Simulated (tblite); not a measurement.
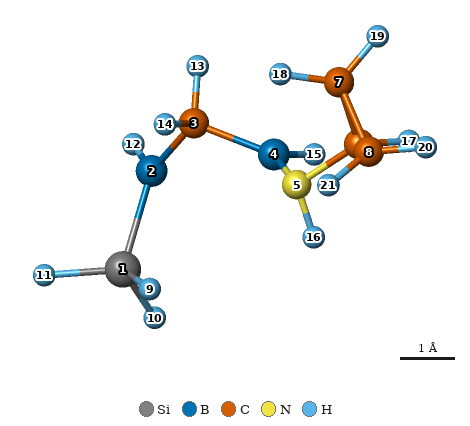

*The structure as given in the input (ball-and-stick view, seen at a tilt; atoms are numbered from 1 in the order of the input).*

**Geometry relaxation of C$_{4}$H$_{13}$B$_{2}$NSi**

System: C$_{4}$H$_{13}$B$_{2}$NSi.
Method: GFN2-xTB geometry optimisation, gas phase (tblite 0.8.0).

It belongs to a series of runs on one base structure; here: BH inserted into a Si-C bond.

Input
```
{"job": {"kind": "relax", "xc": "GFN2-xTB", "basis": "xTB"}, "charge": 0, "multiplicity": 1}
Si     3.438700     0.734800    -0.520700
B      2.725600    -0.724700     0.539300
C      1.244200    -0.710100     1.092800
B      0.207300    -0.848900    -0.122800
N     -0.745900     0.285600    -0.441200
C     -2.121000    -0.203200    -0.346100
C     -2.753100     0.039800     1.011300
C     -3.116100     0.925900    -0.160700
H      2.375500     1.732600    -0.728100
H      3.876400     0.219800    -1.816000
H      4.558200     1.357800     0.182300
H      3.444000    -1.622900     0.847500
H      1.079500    -1.549200     1.803700
H      1.057700     0.246400     1.625000
H      0.205600    -1.832100    -0.768700
H     -0.578800     0.541100    -1.436500
H     -2.452200    -1.058500    -0.962400
H     -2.100400     0.521300     1.767500
H     -3.531400    -0.704500     1.294500
H     -4.122500     0.713000    -0.581000
H     -2.700300     1.952900    -0.105600
```

The first line tells a small driver script what to run in tblite; the rest is the geometry in Å.

Machine: 1 CPU thread, shared host.

Run as:
```bash
OMP_NUM_THREADS=1 python <driver script> task.json out
```

What the program printed
```
step      E/eV     max force
  0    -604.99834    1.927
  1    -605.17235    1.033
  2    -605.28735    0.607
  3    -605.30962    0.402
  4    -605.33593    0.341
  5    -605.35393    0.435
  6    -605.37409    0.348
  7    -605.38214    0.189
  8    -605.38767    0.150
  9    -605.39330    0.203
 10    -605.40026    0.251
 11    -605.40790    0.237
 12    -605.41619    0.223
 13    -605.42521    0.236
 14    -605.43737    0.368
 15    -605.46006    0.550
 16    -605.47774    1.566
 17    -605.53019    0.823
 18    -605.60703    0.881
 19    -605.68339    1.953
 20    -605.79018    0.961
 21    -605.84424    0.824
 22    -605.92816    0.975
 23    -605.96107    0.603
 24    -605.99970    0.848
 25    -606.02694    0.332
 26    -606.05511    0.372
 27    -606.09055    0.327
 28    -606.10485    0.357
 29    -606.12200    0.476
 30    -606.13442    0.557
 31    -606.14925    0.330
 32    -606.16292    0.313
 33    -606.17381    0.264
 34    -606.18449    0.355
 35    -606.20165    0.495
 36    -606.22289    0.438
 37    -606.24099    0.383
 38    -606.25450    0.297
 39    -606.26594    0.241
 40    -606.27945    0.276
 41    -606.29945    0.374
 42    -606.32224    0.327
 43    -606.34333    0.317
 44    -606.36415    0.318
 45    -606.38621    0.350
 46    -606.40969    0.415
 47    -606.43289    0.345
 48    -606.45333    0.317
 49    -606.46899    0.298
 50    -606.48079    0.258
 51    -606.48760    0.223
 52    -606.48916    0.370
 53    -606.49737    0.165
 54    -606.50146    0.116
 55    -606.50781    0.142
 56    -606.51262    0.207
 57    -606.51730    0.172
 58    -606.52097    0.139
 59    -606.52339    0.105
 60    -606.52606    0.117
 61    -606.52835    0.101
 62    -606.53047    0.116
 63    -606.53274    0.133
 64    -606.53568    0.161
 65    -606.53944    0.163
 66    -606.54394    0.148
 67    -606.54832    0.208
 68    -606.55179    0.126
 69    -606.55438    0.108
 70    -606.55643    0.093
 71    -606.55837    0.103
 72    -606.56052    0.128
 73    -606.56261    0.111
 74    -606.56421    0.080
 75    -606.56539    0.071
 76    -606.56637    0.097
 77    -606.56721    0.079
 78    -606.56773    0.047
 79    -606.56808    0.034
 80    -606.56836    0.036
 81    -606.56866    0.045
 82    -606.56898    0.032
 83    -606.56933    0.037
 84    -606.56968    0.036
 85    -606.57002    0.042
 86    -606.57035    0.036
 87    -606.57073    0.042
 88    -606.57118    0.045
 89    -606.57170    0.050
 90    -606.57226    0.053
 91    -606.57282    0.058
 92    -606.57343    0.058
 93    -606.57407    0.067
 94    -606.57466    0.064
 95    -606.57519    0.046
 96    -606.57571    0.053
 97    -606.57630    0.059
 98    -606.57696    0.056
 99    -606.57758    0.056
100    -606.57809    0.046
101    -606.57858    0.048
102    -606.57919    0.074
103    -606.58003    0.087
104    -606.58100    0.086
105    -606.58179    0.060
106    -606.58229    0.042
107    -606.58264    0.044
108    -606.58297    0.046
109    -606.58338    0.042
110    -606.58388    0.041
111    -606.58440    0.039
112    -606.58486    0.046
113    -606.58523    0.040
114    -606.58556    0.035
115    -606.58588    0.037
116    -606.58618    0.036
117    -606.58644    0.029
118    -606.58669    0.036
119    -606.58698    0.039
120    -606.58736    0.048
121    -606.58781    0.056
122    -606.58826    0.044
123    -606.58863    0.043
124    -606.58894    0.041
125    -606.58930    0.055
126    -606.58977    0.044
127    -606.59030    0.053
128    -606.59073    0.044
129    -606.59100    0.032
130    -606.59115    0.027
131    -606.59128    0.031
132    -606.59141    0.034
133    -606.59153    0.024
134    -606.59162    0.020
135    -606.59170    0.020
136    -606.59180    0.026
137    -606.59194    0.028
138    -606.59213    0.043
139    -606.59243    0.051
140    -606.59290    0.049
141    -606.59374    0.054
142    -606.59520    0.079
143    -606.59747    0.109
144    -606.60027    0.136
145    -606.60340    0.137
146    -606.59643    0.396
147    -606.60618    0.172
148    -606.60711    0.137
149    -606.60958    0.091
150    -606.61203    0.103
151    -606.61438    0.102
152    -606.61831    0.126
153    -606.61991    0.099
154    -606.62259    0.103
155    -606.62421    0.166
156    -606.62133    0.317
157    -606.62709    0.098
158    -606.62817    0.086
159    -606.62997    0.077
160    -606.63157    0.084
161    -606.63227    0.084
162    -606.63339    0.074
163    -606.63469    0.063
164    -606.63602    0.071
165    -606.63682    0.071
166    -606.63802    0.073
167    -606.63899    0.082
168    -606.63958    0.067
169    -606.64022    0.052
170    -606.64092    0.054
171    -606.64169    0.046
172    -606.64237    0.048
173    -606.64292    0.046
174    -606.64334    0.041
175    -606.64369    0.034
176    -606.64393    0.031
177    -606.64411    0.024
178    -606.64424    0.019
179    -606.64433    0.018
180    -606.64441    0.018
181    -606.64450    0.023
182    -606.64461    0.028
183    -606.64473    0.025
184    -606.64488    0.034
185    -606.64505    0.023
186    -606.64523    0.030
187    -606.64543    0.033
188    -606.64571    0.042
189    -606.64609    0.055
190    -606.64655    0.064
191    -606.64702    0.063
192    -606.64742    0.051
193    -606.64778    0.040
194    -606.64813    0.057
195    -606.64848    0.077
196    -606.64882    0.067
197    -606.64915    0.046
198    -606.64941    0.036
199    -606.64964    0.033
200    -606.64985    0.038
201    -606.65014    0.046
202    -606.65047    0.038
203    -606.65082    0.048
204    -606.65112    0.043
205    -606.65135    0.041
206    -606.65158    0.036
207    -606.65182    0.034
208    -606.65207    0.035
209    -606.65232    0.035
210    -606.65264    0.038
211    -606.65299    0.036
212    -606.65333    0.041
213    -606.65362    0.035
214    -606.65387    0.045
215    -606.65412    0.039
216    -606.65438    0.033
217    -606.65459    0.047
218    -606.65485    0.050
219    -606.65523    0.043
220    -606.65564    0.037
221    -606.65604    0.038
222    -606.65639    0.044
223    -606.65672    0.042
224    -606.65703    0.040
225    -606.65728    0.052
226    -606.65759    0.040
227    -606.65784    0.024
228    -606.65796    0.030
229    -606.65807    0.025
230    -606.65819    0.027
231    -606.65834    0.025
232    -606.65843    0.022
233    -606.65851    0.019
234    -606.65855    0.010
```

Trajectory as extended XYZ (Å, eV, eV/Å), 5 of the 235 frames kept, from step=0 to step=234
```
21
Properties=species:S:1:pos:R:3:forces:R:3 step=0 energy=-604.99834
Si    3.4387    0.7348   -0.5207   -0.5360  -0.1260   0.2380
B     2.7256   -0.7247    0.5393   -0.0090  -0.4520   0.5700
C     1.2442   -0.7101    1.0928   -0.2490  -0.0240   0.0490
B     0.2073   -0.8489   -0.1228    0.0360   0.9220   0.4320
N    -0.7459    0.2856   -0.4412    0.4740  -1.6280  -0.9160
C    -2.1210   -0.2032   -0.3461   -0.0050   1.2300   0.3880
C    -2.7531    0.0398    1.0113   -0.1620  -0.3030  -0.3570
C    -3.1161    0.9259   -0.1607   -0.3170  -0.3480   0.1550
H     2.3755    1.7326   -0.7281    0.2390   0.1770  -0.1830
H     3.8764    0.2198   -1.8160    0.1650   0.1710  -0.2540
H     4.5582    1.3578    0.1823    0.1820   0.2270  -0.1190
H     3.4440   -1.6229    0.8475   -0.3000   0.0960  -0.1280
H     1.0795   -1.5492    1.8037    0.0230   0.4790  -0.3850
H     1.0577    0.2464    1.6250    0.0360  -0.5320  -0.3150
H     0.2056   -1.8321   -0.7687   -0.1230  -0.0750   0.0000
H    -0.5788    0.5411   -1.4365   -0.1360   0.0440   0.8160
H    -2.4522   -1.0585   -0.9624    0.3330   0.2820   0.3960
H    -2.1004    0.5213    1.7675   -0.7300  -0.8140  -0.4770
H    -3.5314   -0.7045    1.2945    0.9060   0.7890   0.2490
H    -4.1225    0.7130   -0.5810    0.8640   0.7920   0.2290
H    -2.7003    1.9529   -0.1056   -0.6910  -0.9060  -0.3870
21
Properties=species:S:1:pos:R:3:forces:R:3 step=58 energy=-606.52097
Si    3.5262    0.7773   -0.7656   -0.0510  -0.0290   0.0100
B     2.7511   -0.8092    0.0837   -0.0090   0.0240   0.0640
C     1.5524   -0.6101    1.0655    0.0150   0.0060   0.0340
B     0.1646   -1.0925    0.4242    0.0200  -0.0080   0.0740
N    -0.8044   -0.1303    0.2177    0.0580   0.0780  -0.1000
C    -2.1486   -0.2839   -0.2364    0.0030  -0.0060   0.0630
C    -3.2855   -0.0181    0.7165   -0.0470  -0.0320   0.0180
C    -2.9981    0.9374   -0.4039    0.0030  -0.0190   0.0190
H     2.5575    1.8880   -0.8945    0.0600  -0.0020  -0.0260
H     4.1319    0.6540   -2.0997   -0.0250  -0.0280  -0.0370
H     4.6146    1.3313    0.0633   -0.0030   0.0350   0.0080
H     3.1939   -1.8932   -0.0416   -0.0420   0.0310  -0.0400
H     1.6836   -1.2094    1.9693   -0.0050  -0.0790  -0.0350
H     1.4377    0.4310    1.3779    0.0260  -0.0090   0.0290
H    -0.0717   -2.2169    0.1906    0.0210   0.0270  -0.0330
H    -0.5828    0.8368    0.4172   -0.0400  -0.0180   0.0690
H    -2.2700   -1.1097   -0.9280    0.0030   0.0440   0.0060
H    -3.0632    0.2951    1.7234    0.1060   0.0190   0.0330
H    -4.1552   -0.6506    0.6554   -0.0750  -0.0070  -0.0540
H    -3.6911    1.0055   -1.2261   -0.0010  -0.0470  -0.0600
H    -2.5516    1.8843   -0.1350   -0.0180   0.0190  -0.0420
21
Properties=species:S:1:pos:R:3:forces:R:3 step=117 energy=-606.58644
Si    3.4011    0.8111   -0.7834   -0.0230  -0.0070  -0.0100
B     2.7613   -0.7974    0.1305   -0.0170   0.0120   0.0050
C     1.6103   -0.7096    1.1767   -0.0070  -0.0040   0.0020
B     0.2416   -1.0397    0.4096   -0.0050  -0.0140   0.0060
N    -0.7958   -0.1284    0.4370    0.0040  -0.0220  -0.0140
C    -2.0976   -0.2930   -0.1205    0.0120   0.0070  -0.0150
C    -3.3102    0.1124    0.6686   -0.0110   0.0130  -0.0220
C    -2.9014    0.8996   -0.5451    0.0150   0.0150   0.0100
H     2.3789    1.8715   -0.8858    0.0140   0.0250  -0.0070
H     3.8647    0.6263   -2.1699   -0.0040   0.0010   0.0020
H     4.5367    1.4692   -0.1080   -0.0150  -0.0090   0.0030
H     3.1875   -1.8658   -0.1158    0.0260  -0.0010  -0.0120
H     1.7006   -1.4751    1.9503    0.0080  -0.0090   0.0050
H     1.5264    0.2607    1.6693   -0.0080  -0.0010   0.0070
H     0.0789   -2.0565   -0.1526    0.0100  -0.0020   0.0110
H    -0.6980    0.7546    0.9202   -0.0030   0.0100  -0.0060
H    -2.1675   -1.1868   -0.7260    0.0080  -0.0210   0.0160
H    -3.1563    0.5631    1.6378   -0.0040  -0.0010  -0.0090
H    -4.1922   -0.5052    0.6112   -0.0110  -0.0010   0.0070
H    -3.5001    0.8256   -1.4396   -0.0060  -0.0090   0.0150
H    -2.4781    1.8803   -0.3904    0.0170   0.0190   0.0060
21
Properties=species:S:1:pos:R:3:forces:R:3 step=176 energy=-606.64393
Si    2.4998    1.0731   -0.6138    0.0220   0.0180   0.0130
B     2.5411   -0.7485    0.0994   -0.0050  -0.0030  -0.0230
C     1.7081   -1.1471    1.3527    0.0050   0.0140  -0.0170
B     0.2615   -1.4404    0.7174   -0.0090   0.0150  -0.0040
N    -0.5877   -0.3702    0.5196   -0.0080  -0.0100  -0.0090
C    -1.8876   -0.3531   -0.0601    0.0140  -0.0070   0.0030
C    -2.9081    0.6324    0.4303   -0.0210   0.0150   0.0000
C    -2.2895    0.8046   -0.9283   -0.0050   0.0230  -0.0060
H     1.4262    1.9456   -0.0850    0.0030   0.0150   0.0130
H     2.3114    1.1629   -2.0724   -0.0050   0.0060  -0.0110
H     3.7165    1.8613   -0.3432    0.0040  -0.0150  -0.0090
H     3.1393   -1.5939   -0.4613    0.0040  -0.0030   0.0080
H     2.0745   -2.0342    1.8664   -0.0090  -0.0010   0.0220
H     1.6022   -0.3398    2.0791    0.0040  -0.0290   0.0090
H    -0.0832   -2.5158    0.4037    0.0010  -0.0060   0.0030
H    -0.2822    0.5614    0.7670    0.0070   0.0220   0.0080
H    -2.2265   -1.3421   -0.3383    0.0030  -0.0130   0.0000
H    -2.6153    1.3209    1.2093   -0.0010  -0.0090  -0.0070
H    -3.9389    0.3197    0.4936    0.0050   0.0020  -0.0020
H    -2.8937    0.6146   -1.8016   -0.0020  -0.0120   0.0120
H    -1.5766    1.6056   -1.0605   -0.0050  -0.0220  -0.0010
21
Properties=species:S:1:pos:R:3:forces:R:3 step=234 energy=-606.65855
Si    2.4585    1.1641   -0.4707    0.0020   0.0070  -0.0020
B     2.5058   -0.7141    0.0790    0.0020  -0.0070   0.0040
C     1.7235   -1.2054    1.3315    0.0000   0.0010   0.0000
B     0.2528   -1.4642    0.7353   -0.0030   0.0040  -0.0050
N    -0.5684   -0.3787    0.5021    0.0000   0.0020   0.0090
C    -1.8877   -0.3717   -0.0335    0.0060  -0.0010  -0.0060
C    -2.8448    0.7188    0.3487    0.0030   0.0020  -0.0020
C    -2.2737    0.6750   -1.0402    0.0030   0.0030  -0.0060
H     1.7716    2.0839    0.4664    0.0020  -0.0030   0.0020
H     1.7484    1.4007   -1.7440   -0.0020  -0.0060   0.0020
H     3.7754    1.7967   -0.6584   -0.0040  -0.0040  -0.0020
H     3.0611   -1.5194   -0.5772   -0.0020   0.0100  -0.0010
H     2.1060   -2.1257    1.7702   -0.0020   0.0000   0.0010
H     1.6427   -0.4564    2.1204   -0.0010   0.0010  -0.0030
H    -0.1386   -2.5407    0.4847    0.0000  -0.0020   0.0030
H    -0.2343    0.5584    0.6855   -0.0010  -0.0030  -0.0010
H    -2.2794   -1.3720   -0.1651    0.0030   0.0000  -0.0030
H    -2.4910    1.4927    1.0133   -0.0040  -0.0020   0.0060
H    -3.8846    0.4677    0.4882    0.0000   0.0020   0.0030
H    -2.9196    0.3928   -1.8565   -0.0030  -0.0030   0.0000
H    -1.5327    1.4142   -1.3056    0.0010  -0.0020   0.0030
```

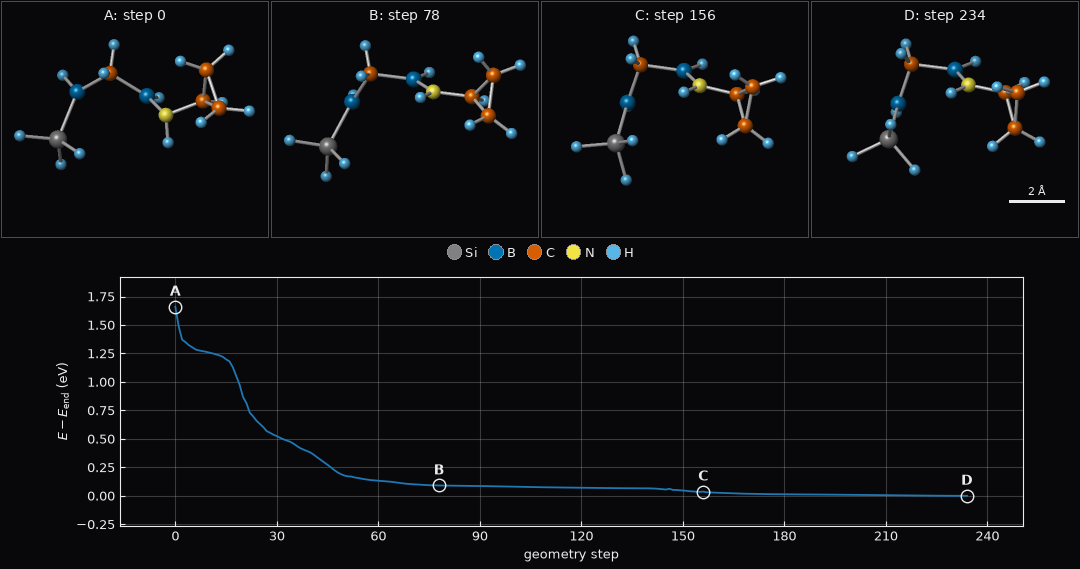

*Frames of the relaxation (ball-and-stick view, seen at a tilt) above the curves, on which the letters mark them (steps are counted from 0).*

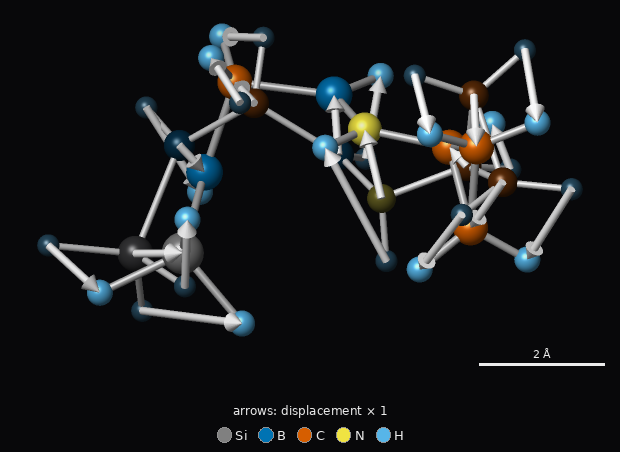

*Start (faint) and end (solid) with the displacements as white arrows, at true length (ball-and-stick view, seen at a tilt). The two geometries are laid on each other by the best rigid fit.*

The largest move after the best rigid fit is that of H10, 2.48 Å. Largest moves by element: H 2.48 Å, N 1.16 Å, C 1.15 Å, Si 1.05 Å, B 0.99 Å. Distances before and after: B4–N5 1.516 → 1.381 Å, N5–C6 1.462 → 1.424 Å, N5–H16 1.041 → 1.012 Å, B2–C3 1.581 → 1.556 Å. Among the angles that change: B4–N5–C6 109.1° → 128.2°, B4–N5–H16 106.5° → 120.1°, H20–C8–H21 122.4° → 113.8°. Over 234 geometry steps the energy falls by 1.660 eV. Largest force component: 1.6 eV/Å at the start, 0.01 eV/Å at the end. (Atoms are counted from 1 in the order of the input.)

Key numbers

| quantity | value |
| --- | --- |
| outcome | converged |
| total energy | −606.6585 eV |
| wall time | 3.3 s |
| peak memory | 0.18 GiB |

Hardware used: one thread of Arm Neoverse N1. The machine was shared with other jobs.
